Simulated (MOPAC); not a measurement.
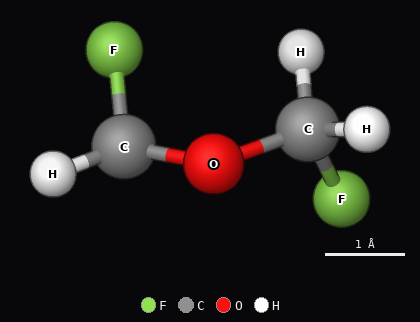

The structure (ball-and-stick view, seen at a tilt).

C$_{2}$H$_{3}$F$_{2}$O: excited-state calculation

The run: excited-state calculation of C$_{2}$H$_{3}$F$_{2}$O, multiplicity 2, SMILES F[CH]OCF. Method and program: PM6-DH+, ROHF, dispersion DH+, in an applied electric field, COSMO solvent dichloromethane (MOPAC 23.2.5).

The geometry comes from this level: GFN2-xTB.

Input (job.mop)
```
N**2=2.028 EPS=8.93 CHARGE=0 C.I.=(5,3) MECI FIELD=(0.1,1.0,-0.5) ++
1SCF RHF DOUBLET PM6-DH+ AUX(PRECISION=6) T=10M THREADS=1
PM6-DH+ excited

F     0.000000  0    0.000000  0    0.000000  0   0   0   0
C     1.349765  1    0.000000  0    0.000000  0   1   0   0
O     1.355128  1  115.636950  1    0.000000  0   2   1   0
C     1.384042  1  117.816550  1  -43.958720  1   3   2   1
F     1.368274  1  110.259820  1  -79.069230  1   4   3   2
H     1.077699  1  113.787890  1  135.446730  1   2   1   3
H     1.098538  1  106.727340  1 -123.175840  1   4   5   3
H     1.094848  1  112.052830  1  117.117020  1   4   7   5
```

Hardware: 1 thread of Arm Neoverse N1, 54 GiB of memory available, shared host.

Launch command:
```bash
mopac job.mop
```

Log
```
MOPAC v23.2.5
PM6-DH+ CALCULATION RESULTS

 *  PM6-DH+    - CORRECT DISPERSION AND HYDROGEN BOND TERMS USING PM6-DH+
 *  DOUBLET    - SPIN STATE DEFINED AS A DOUBLET
 *  FIELD      - AN EXTERNAL ELECTRIC FIELD IS TO BE USED
 *  RHF        - RESTRICTED HARTREE-FOCK CALCULATION
 *
 *
 *
 *                 CHARGE ON SYSTEM = 0
 *
 *
 *
 *  C.I.=(N,M) - 3 DOUBLY FILLED LEVELS USED IN A C.I. INVOLVING 5 M.O.'S
 *  EPS=8.93   - USE COSMO IMPLICIT SOLVATION MODEL
 *  N**2=2.028 - USED IN COSMO-CI
 *  1SCF       - DO 1 SCF AND THEN STOP
 *  THREADS=1  - MULTI-THREADING NOT USED
 *  AUX        - OUTPUT AUXILIARY INFORMATION
 *  MECI       - M.E.C.I. WORKING TO BE PRINTED
N**2=2.028 EPS=8.93 CHARGE=0 C.I.=(5,3) MECI FIELD=(0.1,1.0,-0.5) 1SCF RHF DOUBLET PM6-DH+ AUX(PRECISION=6) T=10M THREADS=1
 PM6-DH+ excited

  ATOM    CHEMICAL      BOND LENGTH      BOND ANGLE     TWIST ANGLE
 NUMBER    SYMBOL       (ANGSTROMS)      (DEGREES)       (DEGREES)
   (I)                     NA:I           NB:NA:I       NC:NB:NA:I       NA    NB    NC
     1       F          0.00000000       0.0000000       0.0000000        0     0     0
     2       C          1.34976500  *    0.0000000       0.0000000        1     0     0
     3       O          1.35512800  *  115.6369500  *    0.0000000        2     1     0
     4       C          1.38404200  *  117.8165500  *  -43.9587200  *     3     2     1
     5       F          1.36827400  *  110.2598200  *  -79.0692300  *     4     3     2
     6       H          1.07769900  *  113.7878900  *  135.4467300  *     2     1     3
     7       H          1.09853800  *  106.7273400  * -123.1758400  *     4     5     3
     8       H          1.09484800  *  112.0528300  *  117.1170200  *     4     7     5

          CARTESIAN COORDINATES

    NO.       ATOM           X           Y           Z

     1         F          0.0000      0.0000      0.0000
     2         C          1.3498      0.0000      0.0000
     3         O          1.9361      1.2217      0.0000
     4         C          1.4211      2.1852     -0.8497
     5         F          1.8667      1.9779     -2.1267
     6         H          1.7845     -0.7027      0.6919
     7         H          0.3234      2.1790     -0.8929
     8         H          1.8141      3.1531     -0.5219

 "Third-Generation Hydrogen-Bonding Corrections for Semiempirical QM Methods and Force Fields"

           Empirical Formula: C2 H3 O F2  =     8 atoms

      MOLECULAR POINT GROUP   :   C1

 DOUBLET STATE CALCULATION

      THERE ARE   15 DOUBLY FILLED LEVELS

      RHF CALCULATION, NO. OF DOUBLY OCCUPIED LEVELS = 15

                       NO. OF SINGLY OCCUPIED LEVELS =    1

          THE ELECTRIC FIELD IS   0.10000   1.00000  -0.50000 VOLTS/ANGSTROM

 -------------------------------------------------------------------------------
 N**2=2.028 EPS=8.93 CHARGE=0 C.I.=(5,3) MECI FIELD=(0.1,1.0,-0.5) 1SCF RHF DOUBLET PM6-DH+ AUX(PRECISION=6) T=10M THREADS=1
 PM6-DH+ excited

     1SCF WAS SPECIFIED, SO BFGS WAS NOT USED
     SCF FIELD WAS ACHIEVED

                              PM6-DH+ CALCULATION

          FINAL HEAT OF FORMATION =       -126.70806 KCAL/MOL =    -530.14654 KJ/MOL
          VAN DER WAALS AREA      =        100.90 SQUARE ANGSTROMS

          DIELECTRIC ENERGY       =         -0.22733 EV
          COSMO AREA              =        100.90 SQUARE ANGSTROMS
          COSMO VOLUME            =         84.07 CUBIC ANGSTROMS

          IONIZATION POTENTIAL    =          9.356698 EV          STATE:   1 DOUBLET A
          HOMO (SOMO) LUMO (EV)   =      -14.213 ( -5.412) -0.464
          NO. OF FILLED LEVELS    =         15
          AND NO. OF OPEN LEVELS  =          1
          MOLECULAR WEIGHT        =         81.0419         POINT GROUP:  C1

          MOLECULAR DIMENSIONS (Angstroms)

            Atom       Atom       Distance
            H     8    H     6     4.04249
            F     1    F     5     2.33962
            F     5    O     3     1.47172

          SCF CALCULATIONS        =          2

          WALL-CLOCK TIME         =      0.023 SECONDS
          COMPUTATION TIME        =      0.021 SECONDS

  ATOM    CHEMICAL      BOND LENGTH      BOND ANGLE     TWIST ANGLE
 NUMBER    SYMBOL       (ANGSTROMS)      (DEGREES)       (DEGREES)
   (I)                     NA:I           NB:NA:I       NC:NB:NA:I       NA    NB    NC
     1       F          0.00000000       0.0000000       0.0000000        0     0     0
     2       C          1.34976500  *    0.0000000       0.0000000        1     0     0
     3       O          1.35512800  *  115.6369500  *    0.0000000        2     1     0
     4       C          1.38404200  *  117.8165500  *  -43.9587200  *     3     2     1
     5       F          1.36827400  *  110.2598200  *  -79.0692300  *     4     3     2
     6       H          1.07769900  *  113.7878900  *  135.4467300  *     2     1     3
     7       H          1.09853800  *  106.7273400  * -123.1758400  *     4     5     3
     8       H          1.09484800  *  112.0528300  *  117.1170200  *     4     7     5

                             CARTESIAN COORDINATES

   1    F        0.000000000     0.000000000     0.000000000
   2    C        1.349765000     0.000000000     0.000000000
   3    O        1.936084505     1.221720645     0.000000000
   4    C        1.421107018     2.185241973    -0.849704123
   5    F        1.866679484     1.977860176    -2.126666028
   6    H        1.784456941    -0.702724015     0.691850424
   7    H        0.323436918     2.178981847    -0.892911769
   8    H        1.814082229     3.153133656    -0.521911023

           Empirical Formula: C2 H3 O F2  =     8 atoms

      MOLECULAR POINT GROUP   :   C1

                  EIGENVALUES
 -44.05021 -42.30368 -33.54725 -28.39092 -24.35333 -20.83076 -20.44717 -20.26756
 -18.66481 -18.24354 -17.24315 -16.74473 -15.87230 -15.01477 -14.21307  -5.41169
  -0.46369  -0.28377   1.47242   1.89636   2.33775   2.93237   5.37175

              NET ATOMIC CHARGES AND DIPOLE CONTRIBUTIONS

  ATOM NO.   TYPE          CHARGE      No. of ELECS.   s-Pop       p-Pop
    1          F          -0.162967        7.1630     1.97049     5.19248
    2          C           0.163078        3.8369     1.27373     2.56319
    3          O          -0.358255        6.3583     1.81151     4.54674
    4          C           0.160469        3.8395     1.12655     2.71298
    5          F          -0.305104        7.3051     1.97137     5.33374
    6          H           0.253364        0.7466     0.74664
    7          H           0.142523        0.8575     0.85748
    8          H           0.106892        0.8931     0.89311
 DIPOLE           X         Y         Z       TOTAL
 POINT-CHG.    -0.590    -1.061     2.424     2.711
 HYBRID        -0.199     0.392     0.310     0.538
 SUM           -0.789    -0.669     2.735     2.924

          ATOMIC ORBITAL ELECTRON POPULATIONS

     Atom    s        px        py        pz
    1  F   1.97049   1.27686   1.96798   1.94765
    2  C   1.27373   0.76072   0.75975   1.04272
    3  O   1.81151   1.64608   1.33265   1.56801
    4  C   1.12655   1.04493   0.92795   0.74010
    5  F   1.97137   1.92841   1.97365   1.43168
    6  H   0.74664
    7  H   0.85748
    8  H   0.89311

          MULTI-ELECTRON CONFIGURATION INTERACTION CALCULATION

          COMPONENT OF SPIN  =  0.5

           NO OF CONFIGURATIONS CONSIDERED = 50

 CONFIGURATIONS CONSIDERED IN C.I.
 M.O. NUMBER :        13  14  15  16  17
          ENERGY

              1        1   1   1   1   0
         -2.4095       1   1   1   0   0

              2        1   1   1   1   0
          3.9543       1   1   0   1   0

              3        1   1   1   1   0
          3.5763       1   1   0   0   1

              4        1   1   1   1   0
          4.6829       1   0   1   1   0

              5        1   1   1   1   0
          5.1503       1   0   1   0   1

              6        1   1   1   1   0
         10.3289       1   0   0   1   1

              7        1   1   1   1   0
          5.6637       0   1   1   1   0

              8        1   1   1   1   0
          5.4313       0   1   1   0   1

              9        1   1   1   1   0
         11.3007       0   1   0   1   1

             10        1   1   1   1   0
         12.2454       0   0   1   1   1

             11        1   1   1   0   1
          0.1020       1   1   1   0   0

             12        1   1   1   0   1
          3.3246       1   1   0   1   0

             13        1   1   1   0   1
          8.2440       1   1   0   0   1

             14        1   1   1   0   1
          4.9829       1   0   1   1   0

             15        1   1   1   0   1
         10.7478       1   0   1   0   1

             16        1   1   1   0   1
         12.7851       1   0   0   1   1

             17        1   1   1   0   1
          5.6090       0   1   1   1   0

             18        1   1   1   0   1
         10.6740       0   1   1   0   1

             19        1   1   1   0   1
         13.4022       0   1   0   1   1

             20        1   1   1   0   1
         15.2767       0   0   1   1   1

             21        1   1   0   1   1
          3.6203       1   1   1   0   0

             22        1   1   0   1   1
         10.5712       1   1   0   1   0

             23        1   1   0   1   1
         12.3493       1   1   0   0   1

             24        1   1   0   1   1
         10.4970       1   0   1   1   0

             25        1   1   0   1   1
         13.1206       1   0   1   0   1

             26        1   1   0   1   1
         18.8862       1   0   0   1   1

             27        1   1   0   1   1
         11.5256       0   1   1   1   0

             28        1   1   0   1   1
         13.4494       0   1   1   0   1

             29        1   1   0   1   1
         19.9058       0   1   0   1   1

             30        1   1   0   1   1
         20.0478       0   0   1   1   1

             31        1   0   1   1   1
          5.1167       1   1   1   0   0

             32        1   0   1   1   1
         10.3351       1   1   0   1   0

             33        1   0   1   1   1
         13.0430       1   1   0   0   1

             34        1   0   1   1   1
         11.9297       1   0   1   1   0

             35        1   0   1   1   1
         15.4831       1   0   1   0   1

             36        1   0   1   1   1
         19.5162       1   0   0   1   1

             37        1   0   1   1   1
         12.4906       0   1   1   1   0

             38        1   0   1   1   1
         15.3442       0   1   1   0   1

             39        1   0   1   1   1
         20.0681       0   1   0   1   1

             40        1   0   1   1   1
         21.8789       0   0   1   1   1

             41        0   1   1   1   1
          5.7240       1   1   1   0   0

             42        0   1   1   1   1
         11.3450       1   1   0   1   0

             43        0   1   1   1   1
         13.6981       1   1   0   0   1

             44        0   1   1   1   1
         12.4718       1   0   1   1   0

             45        0   1   1   1   1
         15.6705       1   0   1   0   1

             46        0   1   1   1   1
         20.1062       1   0   0   1   1

             47        0   1   1   1   1
         13.8708       0   1   1   1   0

             48        0   1   1   1   1
         16.3695       0   1   1   0   1

             49        0   1   1   1   1
         21.4960       0   1   0   1   1

             50        0   1   1   1   1
         22.8391       0   0   1   1   1

  STATE       ENERGY (EV)        Q.N.  SPIN   SYMMETRY              POLARIZATION
         ABSOLUTE     RELATIVE                                X           Y           Z

    1+   -2.464298    0.000000     1+  DOUBLET     A
    2    -0.385547    2.078751     2   DOUBLET     A         0.0013      0.0041      0.0002
    3     2.665982    5.130280     1   QUARTET     A
    4     3.286780    5.751078     3   DOUBLET     A         0.0001      0.0012      0.0001
    5     3.599256    6.063554     4   DOUBLET     A         0.0062      0.0099      0.0000
    6     3.942527    6.406825     5   DOUBLET     A         0.0000      0.0144      0.0211
    7     4.195693    6.659991     2   QUARTET     A
    8     4.507975    6.972273     6   DOUBLET     A         0.0031      0.0077      0.0002
    9     4.856017    7.320315     7   DOUBLET     A         0.0001      0.0027      0.0003
   10     5.167591    7.631889     8   DOUBLET     A         0.0000      0.0271      0.0045
   11     5.234037    7.698335     3   QUARTET     A
   12     5.688660    8.152958     9   DOUBLET     A         0.0342      0.0191      0.0058
   13     5.996378    8.460676    10   DOUBLET     A         0.0118      0.1203      0.0154
   14     6.237607    8.701905    11   DOUBLET     A         0.0263      0.2325      0.0372
   15     7.151061    9.615358    12   DOUBLET     A         0.0001      0.0002      0.0000
   16     8.802097   11.266395    13   DOUBLET     A         0.0001      0.0000      0.0000
   17     9.400151   11.864449     4   QUARTET     A
   18     9.746119   12.210417    14   DOUBLET     A         0.0000      0.0016      0.0006
   19    10.470023   12.934321     5   QUARTET     A
   20    10.640565   13.104863    15   DOUBLET     A         0.0000      0.0005      0.0001
   21    11.029541   13.493839    16   DOUBLET     A         0.0000      0.0001      0.0000
   22    10.874148   13.338446    17   DOUBLET     A         0.0000      0.0001      0.0000
   23    11.315192   13.779490     6   QUARTET     A
   24    11.553508   14.017806    18   DOUBLET     A         0.0000      0.0003      0.0002
   25    11.638546   14.102844    19   DOUBLET     A         0.0001      0.0002      0.0002
   26    11.672152   14.136450     7   QUARTET     A
   27    11.896493   14.360791    20   DOUBLET     A
   28    12.239254   14.703552    21   DOUBLET     A         0.0000      0.0003      0.0000
   29    12.523753   14.988050    22   DOUBLET     A         0.0000      0.0002      0.0001
   30    12.627913   15.092211    23   DOUBLET     A         0.0001      0.0000      0.0001
   31    12.730831   15.195129    24   DOUBLET     A         0.0000      0.0001      0.0000
   32    12.924924   15.389222    25   DOUBLET     A         0.0000      0.0002      0.0001
   33    13.034048   15.498346     8   QUARTET     A
   34    13.709021   16.173319    26   DOUBLET     A         0.0001      0.0003      0.0000
   35    14.051328   16.515626    27   DOUBLET     A         0.0000      0.0001      0.0000
   36    14.324526   16.788824    28   DOUBLET     A         0.0000      0.0001      0.0000
   37    14.423865   16.888162    29   DOUBLET     A         0.0000      0.0004      0.0000
   38    14.603792   17.068089     9   QUARTET     A
   39    15.589643   18.053941    30   DOUBLET     A         0.0001      0.0000      0.0000
   40    16.637675   19.101973    31   DOUBLET     A         0.0000      0.0004      0.0001
   41    17.502652   19.966950    32   DOUBLET     A         0.0000      0.0012      0.0003
   42    18.644905   21.109202    33   DOUBLET     A         0.0000      0.0001      0.0000
   43    19.061300   21.525597    34   DOUBLET     A
   44    19.168464   21.632762    10   QUARTET     A
   45    19.919667   22.383965    35   DOUBLET     A
   46    20.451327   22.915625    36   DOUBLET     A
   47    20.935348   23.399646    37   DOUBLET     A         0.0000      0.0000      0.0000
   48    21.584749   24.049047    38   DOUBLET     A
   49    22.293983   24.758281    39   DOUBLET     A         0.0000      0.0001      0.0000
   50    23.127686   25.591983    40   DOUBLET     A         0.0000      0.0002      0.0000

           'RELATIVE ENERGY' Is relative to the lowest state calculated.
           This may or may not be the ground state.
           The "+" symbol indicates the root used.

 *                    *
 * JOB ENDED NORMALLY *
 *                    *

 TOTAL JOB TIME:             0.04 SECONDS

 == MOPAC DONE ==
```

Results in brief

| quantity | value |
| --- | --- |
| outcome | converged |
| heat of formation | −126.71 kcal/mol |
| basis functions | 23 |
| dipole moment | 2.92 D |
| peak memory | 0.12 GiB |

Settings chosen away from the usual ones: field. MOPAC's energies along a path are heats of formation.
